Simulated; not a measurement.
# ZrSe2Cl: single-point calculation

- system: ZrSe2Cl (slab, 4 atoms in the cell)
- method: DFT PBE+D3(BJ), scalar-relativistic, plane waves, PAW, PAW set soft_1, spin-polarised

Figures and captions count atoms from 1; the log counts them from 0 in places.

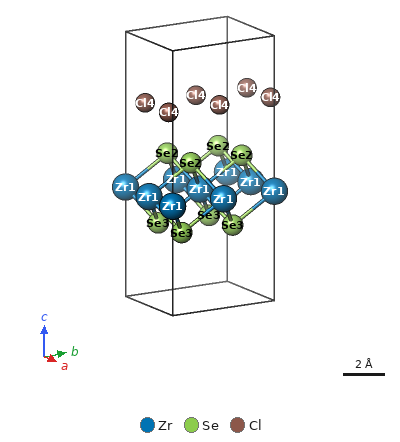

Figure 1. The structure (ball-and-stick view of the 2 × 2 repeat of the cell, with the vacuum cut short, seen slightly off an axis; atoms are numbered from 1 in the order of the input). An atom can appear more than once, as a periodic image.

## The input
```yaml
crystal:
  lattice:
    - [3.7546337894, 0.0, 0.0]
    - [-1.8773168947, 3.2516082435, 0.0]
    - [0.0, 0.0, 20.1876059009]
  atoms:
    - { symbol: Zr, position: [0.0, 0.0, 0.2770909526] }
    - { symbol: Se, position: [0.3333333333, 0.6666666667, 0.3560405298] }
    - { symbol: Se, position: [0.6666666667, 0.3333333333, 0.1981413754] }
    - { symbol: Cl, position: [0.8333333333, 1.0, 0.5046465614], spin: 1.0 }
basis:
  ecutwfc: 420
kpoints:
  mp_grid: { grid: [9, 9, 1] }
hamiltonian:
  xc: pbe
  pseudopotentials: { kind: paw, paw: { folder: soft_1 } }
  dispersion: d3bj
scf:
  occupations: { method: gaussian, width: 0.05 }
output:
  forces: true
  eigenvalues: true
  populations: true
magnetization:
  spin_polarized: true
efield:
  axis: 3
  dipole_correction: true
  ramp_width: 0.04
```

Hardware: 1 thread of Arm Neoverse V1, 24 GiB of memory available, shared host.

Run as:
```bash
dft run input.yaml --threads 1 --pin off --max-ram 3072MiB --backend cpu --events-out ev --progress --plain --runs-dir out
```

## Output
```
Engine: dft, aarch64-unknown-linux-gnu
Pseudopotentials: kind: paw
Pseudopotential: Zr, paw, valence charge 12, recommended cutoff 420 eV (normal), [file]
Pseudopotential: Se, paw, valence charge 16, recommended cutoff 420 eV (normal), [file]
Pseudopotential: Cl, paw, valence charge 7, recommended cutoff 420 eV (normal), [file]
Functional definition: PBE
  parameter kappa = 0.804
  parameter beta = 0.06672455060314922
  exchange = pbe_x(kappa = kappa, mu = beta*pi^2/3)
  correlation = pbe_c(beta = beta)
Crystal: 4 atoms, lattice volume = 246.462 Å³
Basis set: ecut = 420 eV, 4855 PW (Γ), exchange–correlation on 54×54×270 points (8 copies of the dense FFT grid, shifted against one another)
Bands: 32, of which v1, the nominal top of the filled ones, is band 26 counted from 1 (25 counted from 0)
Symmetry: 1 space group operations
k-points: 41 of 81 (time reversal used)
Non-local potential: Zr, projectors of the file, l = 0: 3, l = 1: 2, l = 2: 2, l = 3: 1
Non-local potential: Se, projectors of the file, l = 0: 2, l = 1: 2, l = 2: 3, l = 3: 1
Non-local potential: Cl, projectors of the file, l = 0: 2, l = 1: 2, l = 2: 1
PAW form: soft (Blöchl's): semilocal exchange-correlation on the pseudo side does not see the compensation charge
PAW one-centre angular grid: Zr, 590 points (default); XC on 64 Gauss nodes
PAW one-centre angular grid: Se, 590 points (default); XC on 64 Gauss nodes
PAW one-centre angular grid: Cl, 110 points (default); XC on 64 Gauss nodes
Starting moments: Σ|m| = 1 μB on 1 of 4 sites
Initial wavefunctions: pseudopotential atomic-orbital guess
Functional: x = pbe(κ = 0.804, μ = 0.2195149727645171), c = pbe(β = 0.06672455060314922)
SCF iter   1: F=—  HF=-16205.939954 eV  |F-HF|=—  |Δ(HF+E_count)|=         —  Δρ=1.15e-2 (↑9.95e-3 ↓1.15e-2)  dr2=2.22e0  dr2_m=2.64e-2  M=0.790 μB ∫|m|=0.797 μB  β_m=1.00  ethr=3.10e-3  p=0.000 e·Å  D=1.94e-6 V/Å  ΔV_dip=-0.00 eV  dr2_dipole=5.60e-1  V_vac-E_F(+/−)=7.41/7.41 eV  ⟨swp⟩=8.6  Hψ=12358  notcnv=0
Mixer restart at iter 1: flushing history
efield: sawtooth ramp at fractional position 0.8314 (placed from the atoms, in the widest stretch of the axis that holds none; the zero of the levels goes with the place), width 0.0400; the density the first Hamiltonian is built on has a dipole p = 0.000 e·Å; the dipole correction subtracts the counter field D = 1.94e-6 V/Å, which shifts the + side's vacuum level by -0.00 eV against the − side's; the planar-averaged density in the ramp window peaks in size at 7.9e-6 e/Å³
preconditioner: auto → LDOS  [metal: Δε(μ)=0.023 eV  Ē_g=8.610 eV  σ=0.050 eV  W_gap=0.25  n_scr=42 (ndim 8)  ℏωp=11.3 eV  f_vac=0.539  D(μ)=3.25/eV (n_scr^D=8)]
spin=Collinear: LDOS preconditioning applied to the charge; magnetization (m = ρ↑ − ρ↓) channel mixes plain (no charge-response kernel on spin).
SCF iter   2: F=—  HF=-16205.671067 eV  |F-HF|=—  |Δ(HF+E_count)|=   2.69e-1  Δρ=6.43e-3 (↑6.09e-3 ↓6.43e-3)  dr2=8.60e-1  dr2_m=1.67e-3  M=0.800 μB ∫|m|=0.816 μB  β_m=0.47  ethr=3.10e-3  p=-0.045 e·Å  D=-3.29e-2 V/Å  ΔV_dip=0.66 eV  dr2_dipole=3.41e-1  V_vac-E_F(+/−)=7.60/6.93 eV  ⟨swp⟩=2.0  Hψ=3686  notcnv=0  defer=104
density mixer auto → msr1: a metal under ldos (density of states about μ 1.33 of a free-electron gas's, 42 screened modes)
SCF iter   3: F=—  HF=-16205.559378 eV  |F-HF|=—  |Δ(HF+E_count)|=   1.12e-1  Δρ=3.51e-3 (↑3.12e-3 ↓3.51e-3)  dr2=4.32e-2  dr2_m=1.63e-2  M=0.918 μB ∫|m|=0.945 μB  β_m=0.66  ethr=1.69e-3  p=-0.126 e·Å  D=-9.25e-2 V/Å  ΔV_dip=1.87 eV  dr2_dipole=1.60e-2  V_vac-E_F(+/−)=8.03/6.16 eV  ⟨swp⟩=2.0  Hψ=3734  notcnv=0  defer=104
SCF iter   4: F=—  HF=-16205.578948 eV  |F-HF|=—  |Δ(HF+E_count)|=   1.96e-2  Δρ=1.03e-3 (↑8.30e-4 ↓1.03e-3)  dr2=3.55e-3  dr2_m=1.32e-3  M=0.940 μB ∫|m|=0.967 μB  β_m=0.77  ethr=8.47e-5  p=-0.154 e·Å  D=-1.13e-1 V/Å  ΔV_dip=2.28 eV  dr2_dipole=1.55e-4  V_vac-E_F(+/−)=8.21/5.93 eV  ⟨swp⟩=2.0  Hψ=4648  notcnv=0  defer=104
SCF iter   5: F=—  HF=-16205.581453 eV  |F-HF|=—  |Δ(HF+E_count)|=   2.51e-3  Δρ=3.67e-4 (↑2.16e-4 ↓3.67e-4)  dr2=3.95e-3  dr2_m=9.49e-5  M=0.943 μB ∫|m|=0.969 μB  β_m=0.77  ethr=6.97e-6  p=-0.164 e·Å  D=-1.21e-1 V/Å  ΔV_dip=2.43 eV  dr2_dipole=1.63e-3  V_vac-E_F(+/−)=8.26/5.83 eV  ⟨swp⟩=2.0  Hψ=4635  notcnv=0  defer=104
SCF iter   6: F=—  HF=-16205.581086 eV  |F-HF|=—  |Δ(HF+E_count)|=   3.68e-4  Δρ=1.40e-4 (↑8.33e-5 ↓1.40e-4)  dr2=1.19e-3  dr2_m=6.32e-6  M=0.939 μB ∫|m|=0.963 μB  β_m=0.79  ethr=6.97e-6  p=-0.162 e·Å  D=-1.19e-1 V/Å  ΔV_dip=2.41 eV  dr2_dipole=4.23e-4  V_vac-E_F(+/−)=8.25/5.84 eV  ⟨swp⟩=2.0  Hψ=4543  notcnv=0  defer=104
SCF iter   7: F=—  HF=-16205.581047 eV  |F-HF|=—  |Δ(HF+E_count)|=   3.83e-5  Δρ=8.52e-5 (↑8.52e-5 ↓6.40e-5)  dr2=8.47e-5  dr2_m=4.66e-6  M=0.934 μB ∫|m|=0.957 μB  β_m=0.73  ethr=2.33e-6  p=-0.162 e·Å  D=-1.19e-1 V/Å  ΔV_dip=2.40 eV  dr2_dipole=5.64e-6  V_vac-E_F(+/−)=8.24/5.84 eV  ⟨swp⟩=1.0  Hψ=2624  notcnv=0  defer=104
SCF iter   8: F=—  HF=-16205.581036 eV  |F-HF|=—  |Δ(HF+E_count)|=   1.11e-5  Δρ=2.54e-5 (↑2.31e-5 ↓2.54e-5)  dr2=4.30e-5  dr2_m=4.84e-7  M=0.935 μB ∫|m|=0.958 μB  β_m=0.69  ethr=1.66e-7  p=-0.162 e·Å  D=-1.19e-1 V/Å  ΔV_dip=2.40 eV  dr2_dipole=1.16e-5  V_vac-E_F(+/−)=8.24/5.84 eV  ⟨swp⟩=2.0  Hψ=3326  notcnv=0  defer=104
SCF iter   9: F=—  HF=-16205.581035 eV  |F-HF|=—  |Δ(HF+E_count)|=   1.18e-6  Δρ=1.43e-5 (↑9.13e-6 ↓1.43e-5)  dr2=3.56e-7  dr2_m=2.41e-7  M=0.935 μB ∫|m|=0.957 μB  β_m=0.76  ethr=8.44e-8  p=-0.162 e·Å  D=-1.19e-1 V/Å  ΔV_dip=2.40 eV  dr2_dipole=1.19e-8  V_vac-E_F(+/−)=8.24/5.84 eV  ⟨swp⟩=1.2  Hψ=2637  notcnv=0  defer=104
SCF iter  10: F=—  HF=-16205.581035 eV  |F-HF|=—  |Δ(HF+E_count)|=   3.05e-7  Δρ=7.01e-6 (↑4.49e-6 ↓7.01e-6)  dr2=6.87e-8  dr2_m=6.54e-8  M=0.935 μB ∫|m|=0.957 μB  β_m=0.88  ethr=6.98e-10  p=-0.162 e·Å  D=-1.19e-1 V/Å  ΔV_dip=2.40 eV  dr2_dipole=4.11e-9  V_vac-E_F(+/−)=8.24/5.84 eV  ⟨swp⟩=3.5  Hψ=5612  notcnv=0  defer=104
SCF iter  11: F=—  HF=-16205.581035 eV  |F-HF|=—  |Δ(HF+E_count)|=   1.48e-7  Δρ=2.77e-6 (↑1.63e-6 ↓2.77e-6)  dr2=4.76e-8  dr2_m=6.43e-9  M=0.935 μB ∫|m|=0.957 μB  β_m=0.84  ethr=1.35e-10  p=-0.162 e·Å  D=-1.19e-1 V/Å  ΔV_dip=2.40 eV  dr2_dipole=1.48e-8  V_vac-E_F(+/−)=8.24/5.84 eV  ⟨swp⟩=3.4  Hψ=4952  notcnv=0  defer=104
SCF iter  12: F=—  HF=-16205.581035 eV  |F-HF|=—  |Δ(HF+E_count)|=   1.92e-8  Δρ=1.34e-6 (↑3.81e-7 ↓1.34e-6)  dr2=6.30e-9  dr2_m=1.32e-9  M=0.935 μB ∫|m|=0.957 μB  β_m=0.92  ethr=9.34e-11  p=-0.162 e·Å  D=-1.19e-1 V/Å  ΔV_dip=2.40 eV  dr2_dipole=4.33e-10  V_vac-E_F(+/−)=8.24/5.84 eV  ⟨swp⟩=13.0  Hψ=11476  notcnv=0
SCF iter  13: F=-16205.581035 eV  HF=-16205.581035 eV  |F-HF|=8.46e-10  |Δ(HF+E_count)|=   2.13e-9  Δρ=3.91e-7 (↑2.88e-7 ↓3.91e-7)  dr2=6.71e-10  dr2_m=1.43e-10  M=0.935 μB ∫|m|=0.957 μB  ethr=1.24e-11  p=-0.162 e·Å  D=-1.19e-1 V/Å  ΔV_dip=2.40 eV  dr2_dipole=2.90e-11  V_vac-E_F(+/−)=8.24/5.84 eV  ⟨swp⟩=4.2  Hψ=7962  notcnv=0
SCF 1 converged in 13 iterations: F = -16205.581035 eV  dr2 = 6.71e-10
  greatest PAW one-centre occupation: 1.000 electrons in one spin orbital (limit 2), on the Se atom at site 1 (counted from 0), in its partial waves of l = 2
```

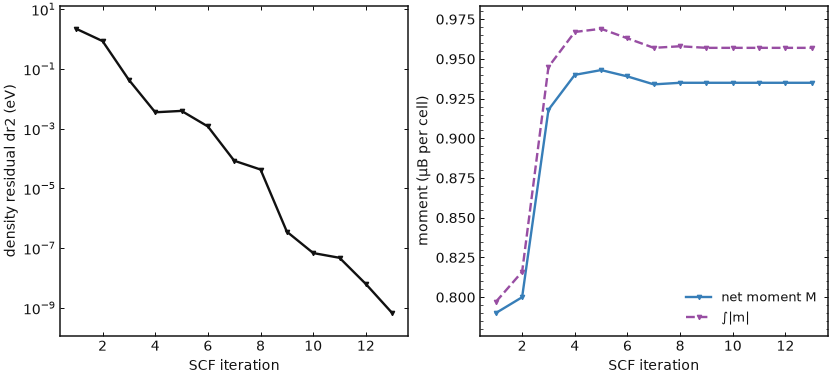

Figure 2. Convergence of the self-consistent field: density residual dr2 and magnetic moment against the SCF iteration. The residual falls almost steadily, with no more than small rises. The net moment goes from 0.8 to 0.9 μB per cell.

```
SCF converged after 13 iterations
Magnetization: 0.9347 μB (25.9674 up, 25.0326 down)
Absolute magnetization: 0.9557 μB (∫|ρ↑−ρ↓|, with the PAW one-centre terms)
Spin contamination: 0.0078 ħ² per cell (⟨S²⟩ above its minimum at these occupations)
Per-site moments (μB) at R_I (Å): [(-0.003606121253489127, 1.1098702858019136), (0.03805602457050255, 1.1098702858019136), (0.028501196338170845, 1.1098702858019136), (0.8203187755156608, 1.4134453673360057)]
Free energy (F): -16205.581035 eV
Harris-Foulkes:  -16205.581035 eV  (|F-HF|=8.46e-10)
Internal energy: -16205.576316 eV  (E = F + TS)
E sigma→0 (E₀):  -16205.578676 eV
Entropy (-TS):   -0.004719 eV (-1.180 meV/atom)
Fermi energy:    -1.554353 eV
Dipole field:    D = -0.118797 V/Å  (p = -0.161806 e·Å, saw-weighted, corrected)
Work function:   Φ+ = 8.2354 eV   Φ− = 5.8372 eV
Levels:          The Fermi level and band energies are counted from a zero that moves with the ramp; work functions are not
--- Per-component energies (eV) ---
  E_band       = -1373.906285
  E_kinetic    = 686.036019
  E_local      = -34202.297850  (includes V_loc(G=0)·N_el)
  E_nonlocal   = -604.573688
  E_hartree    = 16851.145455
  E_xc         = -430.751370
  E_vxc        = -477.634882  (∫ρ·V_xc dr)
  E_paw        = -7882.234620  (= ΣΔE_a)
  E_vpaw       = -472.475761  (= ΣTr[D̂ρ^β])
  E_aug_tail   = -0.000683  (compensation charges beyond the density's cutoff)
  E_efield     = 0.009611  (sawtooth field / dipole correction)
  E_vefield    = -5.248650  (∫n·V_field dr)
  E_ewald      = 9378.103228
  E_disp       = -1.012417  (pairwise vdW)
  E_smearing   = -0.004719  (= −TS)
  E_closure    = 0.000000  (closes the sum)
  Σ components = -16205.581035   (vs F -16205.581035, Δ=0.00e0)
--- Forces (eV/Å), atoms counted from 1 ---
  atom   1  Zr     0.01876071    -0.00502427     0.21565687
  atom   2  Se    -0.01171043    -0.00295127    -0.00901966
  atom   3  Se    -0.00927095    -0.00034782    -0.10062418
  atom   4  Cl     0.00222209     0.00832373    -0.10599933
  max |Σ_I F_I| component: 1.37e-5 eV/Å
--- Band table (eV; the first three rows and the last of 82) ---
  k-point 0 ↑: bands = ["-50.5737", "-48.1580", "-48.1557", "-48.1514", "-48.1488", "-48.1475", "-48.1411", "-48.1405", "-48.1373", "-48.1233", "-48.1207", "-28.6285", "-28.5048", "-28.5033", "-14.9798", "-14.2558", "-13.3696", "-5.3661", "-3.7049", "-3.7025", "-3.0132", "-2.1707", "-2.1268", "-1.8716", "-1.2142", "-1.2025", "-0.0515", "-0.0513", "0.5424", "3.3079", "3.3101", "3.5271"]
  k-point 1 ↑: bands = ["-50.5724", "-48.1578", "-48.1556", "-48.1514", "-48.1488", "-48.1475", "-48.1410", "-48.1405", "-48.1372", "-48.1232", "-48.1207", "-28.6228", "-28.5275", "-28.5097", "-14.9497", "-14.1478", "-13.3642", "-5.2110", "-4.0780", "-3.6478", "-2.8010", "-2.3792", "-2.1937", "-2.0881", "-1.7402", "-1.5983", "-0.0040", "0.3862", "0.8299", "2.7259", "3.2323", "3.9200"]
  k-point 2 ↑: bands = ["-50.5690", "-48.1575", "-48.1554", "-48.1513", "-48.1488", "-48.1474", "-48.1409", "-48.1403", "-48.1371", "-48.1230", "-48.1206", "-28.6092", "-28.5868", "-28.5227", "-14.8729", "-13.8648", "-13.3448", "-4.8443", "-4.5041", "-3.5613", "-3.5394", "-2.8541", "-2.4974", "-2.2715", "-2.0825", "-1.7716", "-0.2638", "0.9620", "1.2533", "2.5511", "3.2091", "4.6090"]
  k-point 40 ↓: bands = ["-50.5662", "-48.1531", "-48.1513", "-48.1461", "-48.1445", "-48.1409", "-48.1331", "-48.1317", "-48.1286", "-48.1189", "-48.1161", "-28.6833", "-28.5846", "-28.5604", "-13.8546", "-13.4004", "-13.1504", "-5.3174", "-4.5747", "-3.7652", "-3.6884", "-2.8530", "-2.7953", "-2.2851", "-1.7978", "-1.5098", "-0.1653", "1.2442", "1.7642", "3.0152", "3.8980", "5.2716"]
--- Löwdin populations: 4 sites ---
  site symbol       q [e]    m [muB]
     0     Zr     11.2938    -0.0097
     1     Se     16.1668     0.0496
     2     Se     16.2838     0.0444
     3     Cl      7.1099     0.8514
  spilling = 0.002857 (of n_electrons = 51.000000)
```

## File populations.tsv
```
# site	symbol	l	j	q_up	q_dn
# orbitals = lowdin
# n_electrons = 51.000000
# spilling = 0.002857
0	Zr	0_4S	-	0.987364	0.987339
0	Zr	0_5S	-	0.266325	0.266860
0	Zr	1_4P	-	2.997550	2.996977
0	Zr	2_4D	-	1.390809	1.400621
1	Se	0_4S	-	0.908573	0.907284
1	Se	1_4P	-	2.200843	2.152567
1	Se	2_3D	-	4.998761	4.998762
2	Se	0_4S	-	0.905078	0.904984
2	Se	1_4P	-	2.260231	2.215938
2	Se	2_3D	-	4.998764	4.998764
3	Cl	0_3S	-	0.999187	0.999082
3	Cl	1_3P	-	2.981428	2.130181
```

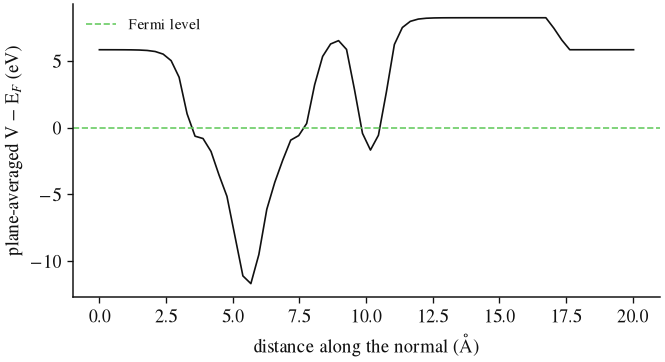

Figure 3. Plane average of the electrostatic potential energy of an electron across the cell, from the Fermi level. The vacuum level lies 8.24 eV above the Fermi level on the upper side and 5.84 eV on the lower.

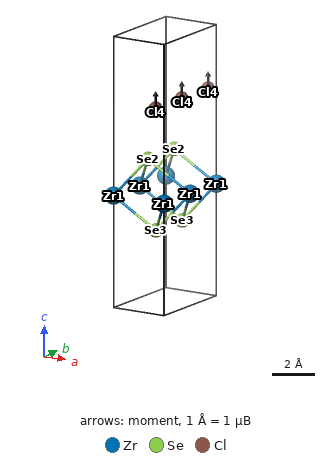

Figure 4. Magnetic moments of the sites as black arrows (ball-and-stick view of the 1 × 2 repeat of the cell, with the vacuum cut short, seen slightly off an axis; atoms are numbered from 1 in the order of the input); small moments hardly show. The run is collinear, so the axis drawn is arbitrary. Site moments: Cl4 (0.82 μB). They are counted near the atoms and needn't add up to the moment of the cell.

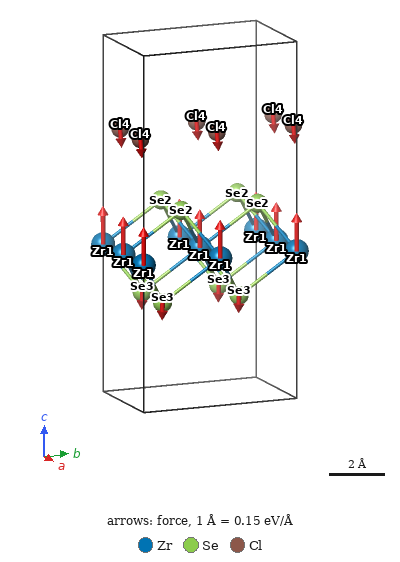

Figure 5. Forces on the atoms as red arrows (ball-and-stick view of the 2 × 2 repeat of the cell, with the vacuum cut short, seen slightly off an axis; atoms are numbered from 1 in the order of the input); the smallest are left out. The largest act on Zr1 (0.22 eV/Å); Cl4 (0.11 eV/Å); Se3 (0.10 eV/Å). The geometry is not a stationary point of this energy.

## Summary

| quantity | value |
| --- | --- |
| outcome | converged |
| electrons treated | 51 |
| free energy | −16205.5810 eV |
| work function, top face | 8.24 eV |
| work function, bottom face | 5.84 eV |
| Fermi energy | −1.554 eV |
| gap on the k-point mesh | none (metallic) |
| net moment of the cell | 0.93 μB |
| integrated absolute moment | 0.96 μB |
| work function (upper face) | 8.24 eV |
| largest force (length of the vector) | 0.217 eV/Å |
| wall time | 99 s |
| peak memory | 0.75 GiB |
